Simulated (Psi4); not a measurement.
**Single-point calculation, with input and output: CH5AlO (charge +1)**

CH5AlO, charge +1, multiplicity 2, computed with MN15/6-31G*, UKS (Psi4 1.11).

The geometry is that of the parent species in another charge or spin state. The geometry comes from this level: PBE0-D4/def2-TZVP.

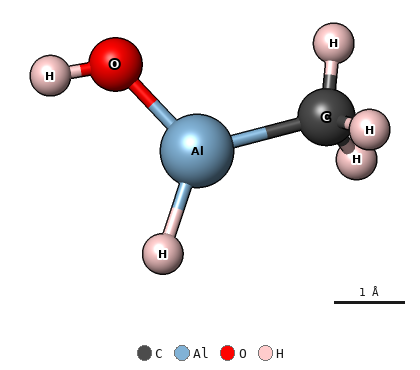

Figure 1. The input geometry (ball-and-stick view, seen at a tilt). Sticks mark near contacts. Bond lengths as drawn: Al–C 1.94 Å, Al–H 1.59 Å, Al–O 1.70 Å, C–H 1.09 Å and H–O 0.96 Å.

**The input (input.in)**
```
memory 1600 mb

molecule {
  1 2
  C     -0.777900     0.982200    -0.070900
  Al     0.579700    -0.394200    -0.239900
  O      0.544600    -1.676400     0.876800
  H     -0.325100     1.954500     0.149300
  H     -1.491400     0.755400     0.724300
  H     -1.335700     1.105000    -1.004800
  H      1.716800    -0.394500    -1.350200
  H      1.181200    -2.389100     0.859500
  symmetry c1
}

set {
  basis                6-31G*
  reference            uks
  puream               true
  scf_type             pk
  dft_radial_points    99
  dft_spherical_points 590
  maxiter              100
}

E, wfn = energy('mn15', return_wfn=True)
```

Run as:
```bash
psi4 -i input.in -o input.out -n 1
```

**What the program printed**
```
Psi4 1.11 release

   => Loading Basis Set <=

    Name: 6-31G*
    Role: ORBITAL
    Keyword: BASIS

         ---------------------------------------------------------
                                   SCF
                              UKS Reference
                        1 Threads,   1525 MiB Core
         ---------------------------------------------------------

  ==> Geometry <==

    Molecular point group: c1
    Full point group: C1

    Geometry (in Angstrom), charge = 1, multiplicity = 2:

       Center              X                  Y                   Z               Mass
    ------------   -----------------  -----------------  -----------------  -----------------
         C           -1.023853462084     1.392497261047    -0.172105450793    12.000000000000
         AL           0.333746537916     0.016097261047    -0.341105450793    26.981538530000
         O            0.298646537916    -1.266102738953     0.775594549207    15.994914619570
         H           -0.571053462084     2.364797261047     0.048094549207     1.007825032230
         H           -1.737353462084     1.165697261047     0.623094549207     1.007825032230
         H           -1.581653462084     1.515297261047    -1.106005450793     1.007825032230
         H            1.470846537916     0.015797261047    -1.451405450793     1.007825032230
         H            0.935246537916    -1.978802738953     0.758294549207     1.007825032230

  Running in c1 symmetry.

  Rotational constants: A =      0.82935  B =      0.19418  C =      0.16203 [cm^-1]
  Rotational constants: A =  24863.42602  B =   5821.29661  C =   4857.40620 [MHz]
  Nuclear repulsion =   98.976519589456259

  Charge       = 1
  Multiplicity = 2
  Electrons    = 31
  Nalpha       = 16
  Nbeta        = 15

  ==> Algorithm <==

  SCF Algorithm Type is PK.
  DIIS enabled.
  MOM disabled.
  Fractional occupation disabled.
  Guess Type is SAD.
  Energy threshold   = 1.00e-06
  Density threshold  = 1.00e-06
  Integral threshold = 1.00e-12

  ==> Primary Basis <==

  Basis Set: 6-31G*
    Blend: 6-31G*
    Number of shells: 30
    Number of basis functions: 56
    Number of Cartesian functions: 59
    Spherical Harmonics?: true
    Max angular momentum: 2

  ==> DFT Potential <==

   => LibXC <=

    Version 7.1.2

   => Composite Functional: MN15 <=

   MN15 Hybrid Meta-GGA Exchange-Correlation Functional

    Deriv               =              1
    GGA                 =           TRUE
    Meta                =           TRUE

    Exchange Hybrid     =           TRUE
    MP2 Hybrid          =          FALSE

   => Exchange Functionals <=

    1.0000   XC_HYB_MGGA_X_MN15

   => Exact (HF) Exchange <=

    0.4400               HF

   => Correlation Functionals <=

    1.0000   XC_MGGA_C_MN15

   => LibXC Density Thresholds  <==

    XC_MGGA_C_MN15:  1.00E-15
    XC_HYB_MGGA_X_MN15:  1.00E-15

   => Molecular Quadrature <=

    Radial Scheme          =       TREUTLER
    Pruning Scheme         =           NONE
    Nuclear Scheme         =       TREUTLER

    Blocking Scheme        =         OCTREE
    BS radius alpha        =              1
    Pruning alpha          =              1
    Radial Points          =             99
    Spherical Points       =            590
    Total Points           =         446320
    Total Blocks           =           3182
    Max Points             =            256
    Max Functions          =             56
    Weights Tolerance      =       1.00E-15

  ==> Integral Setup <==

  Using in-core PK algorithm.
   Calculation information:
      Number of atoms:                   8
      Number of AO shells:              30
      Number of primitives:             77
      Number of atomic orbitals:        59
      Number of basis functions:        56

      Integral cutoff                 1.00e-12
      Number of threads:                 1

  Performing in-core PK
  Using 2548812 doubles for integral storage.
  We computed 102502 shell quartets total.
  Whereas there are 108345 unique shell quartets.

  ==> DiskJK: Disk-Based J/K Matrices <==

    J tasked:                  Yes
    K tasked:                  Yes
    wK tasked:                  No
    Memory [MiB]:               75
    Schwarz Cutoff:          1E-12

  Cached 50.0% of DFT collocation blocks in 0.738 [GiB].

  Minimum eigenvalue in the overlap matrix is 1.7897461307E-02.
  Reciprocal condition number of the overlap matrix is 3.7614670776E-03.
    Using symmetric orthogonalization.

  ==> Pre-Iterations <==

  SCF Guess: Superposition of Atomic Densities via on-the-fly atomic UHF (no occupation information).

   -------------------------
    Irrep   Nso     Nmo
   -------------------------
     A         56      56
   -------------------------
    Total      56      56
   -------------------------

  ==> Iterations <==

                        Total Energy        Delta E     RMS |[F,P]|

   @UKS iter SAD:  -357.69325882747000   -3.57693e+02   0.00000e+00
   @UKS iter   1:  -357.79622945462239   -1.02971e-01   1.53220e-02 DIIS/ADIIS
   @UKS iter   2:  -356.73352848869649    1.06270e+00   3.00889e-02 DIIS/ADIIS
   @UKS iter   3:  -358.06619063148491   -1.33266e+00   6.96372e-03 DIIS/ADIIS
   @UKS iter   4:  -358.14608970860195   -7.98991e-02   2.61250e-03 DIIS/ADIIS
   @UKS iter   5:  -358.15911374443715   -1.30240e-02   4.57248e-04 DIIS/ADIIS
   @UKS iter   6:  -358.15966579671363   -5.52052e-04   1.32153e-04 DIIS/ADIIS
   @UKS iter   7:  -358.15977835633589   -1.12560e-04   8.66926e-05 DIIS
   @UKS iter   8:  -358.15981368895638   -3.53326e-05   3.18846e-05 DIIS
   @UKS iter   9:  -358.15981878819832   -5.09924e-06   1.61611e-05 DIIS
   @UKS iter  10:  -358.15981996302838   -1.17483e-06   8.49885e-06 DIIS
   @UKS iter  11:  -358.15982027278471   -3.09756e-07   3.54544e-06 DIIS
   @UKS iter  12:  -358.15982032728863   -5.45039e-08   1.13916e-06 DIIS
   @UKS iter  13:  -358.15982033333648   -6.04786e-09   1.09055e-07 DIIS
  Energy and wave function converged.

  ==> Post-Iterations <==

   Electrons on quadrature grid:
      Nalpha   =   15.9999998724 ; deviation = -1.276e-07
      Nbeta    =   14.9999999020 ; deviation = -9.804e-08
      Ntotal   =   30.9999997744 ; deviation = -2.256e-07

   @Spin Contamination Metric:   1.058020113E-02
   @S^2 Expected:                7.500000000E-01
   @S^2 Observed:                7.605802011E-01
   @S   Expected:                5.000000000E-01
   @S   Observed:                5.000000000E-01

    Orbital Energies [Eh]
    ---------------------

    Alpha Occupied:

       1A    -55.544960     2A    -19.040852     3A    -10.282690
       4A     -4.317611     5A     -3.009102     6A     -3.005562
       7A     -3.001747     8A     -1.228761     9A     -0.978337
      10A     -0.762882    11A     -0.693672    12A     -0.678136
      13A     -0.670477    14A     -0.609701    15A     -0.593178
      16A     -0.581884

    Alpha Virtual:

      17A     -0.211960    18A     -0.166322    19A     -0.125545
      20A     -0.054567    21A     -0.026205    22A     -0.018920
      23A     -0.005177    24A      0.016286    25A      0.057121
      26A      0.073688    27A      0.122384    28A      0.161107
      29A      0.228405    30A      0.304921    31A      0.317178
      32A      0.377504    33A      0.448243    34A      0.489647
      35A      0.505973    36A      0.622700    37A      0.681663
      38A      0.700338    39A      0.745095    40A      0.802837
      41A      0.806204    42A      0.821170    43A      0.896349
      44A      0.968427    45A      1.054242    46A      1.311860
      47A      1.441930    48A      1.467654    49A      1.577159
      50A      1.681701    51A      1.742661    52A      1.837838
      53A      1.962470    54A      1.965943    55A      2.247299
      56A      2.264737

    Beta Occupied:

       1A    -55.544454     2A    -19.038187     3A    -10.279207
       4A     -4.317804     5A     -3.009216     6A     -3.004405
       7A     -3.001706     8A     -1.222243     9A     -0.957828
      10A     -0.756456    11A     -0.670343    12A     -0.667626
      13A     -0.632497    14A     -0.577134    15A     -0.570486

    Beta Virtual:

      16A     -0.447430    17A     -0.217259    18A     -0.155695
      19A     -0.124612    20A     -0.049739    21A     -0.021760
      22A     -0.015292    23A     -0.003058    24A      0.022406
      25A      0.061394    26A      0.068457    27A      0.132704
      28A      0.158846    29A      0.236883    30A      0.294920
      31A      0.334182    32A      0.382825    33A      0.451652
      34A      0.489310    35A      0.525437    36A      0.644624
      37A      0.673892    38A      0.686143    39A      0.748033
      40A      0.806802    41A      0.808492    42A      0.810012
      43A      0.902079    44A      0.975891    45A      1.060544
      46A      1.313758    47A      1.460057    48A      1.479270
      49A      1.581399    50A      1.692075    51A      1.745060
      52A      1.900713    53A      1.958755    54A      1.965088
      55A      2.248182    56A      2.266138

    Final Occupation by Irrep:
              A
    DOCC [    15 ]
    SOCC [     1 ]
    NA   [    16 ]
    NB   [    15 ]

  @UKS Final Energy:  -358.15982033333648

   => Energetics <=

    Nuclear Repulsion Energy =             98.9765195894562595
    One-Electron Energy =                -684.0154852137213766
    Two-Electron Energy =                 246.3489845855269778
    DFT Exchange-Correlation Energy =     -19.4698392945983763
    Empirical Dispersion Energy =           0.0000000000000000
    VV10 Nonlocal Energy =                  0.0000000000000000
    Total Energy =                       -358.1598203333364836

  UHF NO Occupations:
  HONO-2 :   14  A 1.9993193
  HONO-1 :   15  A 1.9958334
  HONO-0 :   16  A 1.0000000
  LUNO+0 :   17  A 0.0041666
  LUNO+1 :   18  A 0.0006807
  LUNO+2 :   19  A 0.0001788
  LUNO+3 :   20  A 0.0001433

Computation Completed

Properties will be evaluated at   0.000000,   0.000000,   0.000000 [a0]

Properties computed using the SCF density matrix

 Multipole Moments:

 ------------------------------------------------------------------------------------
     Multipole            Electronic (a.u.)      Nuclear  (a.u.)        Total (a.u.)
 ------------------------------------------------------------------------------------

 L = 1.  Multiply by 2.5417464519 to convert [e a0] to [Debye]
 Dipole X            :          2.0719861           -1.6992621            0.3727240
 Dipole Y            :         -2.2075774            2.8690055            0.6614281
 Dipole Z            :         -0.1796043           -0.7373228           -0.9169271
 Magnitude           :                                                    1.1904477

 ------------------------------------------------------------------------------------

	total time  =         31 seconds =       0.52 minutes

    Psi4 run time: 0:00:30.67
```

**Results in brief**

| quantity | value |
| --- | --- |
| outcome | converged |
| total energy | −358.159820 hartree |
| basis functions | 56 |
| ⟨S²⟩ | 0.761 |
| hardware | 1 thread of Intel Xeon (Sapphire Rapids), 16 GiB of memory available, shared host |
| wall time | 32 s |
| peak memory | 1 GiB |
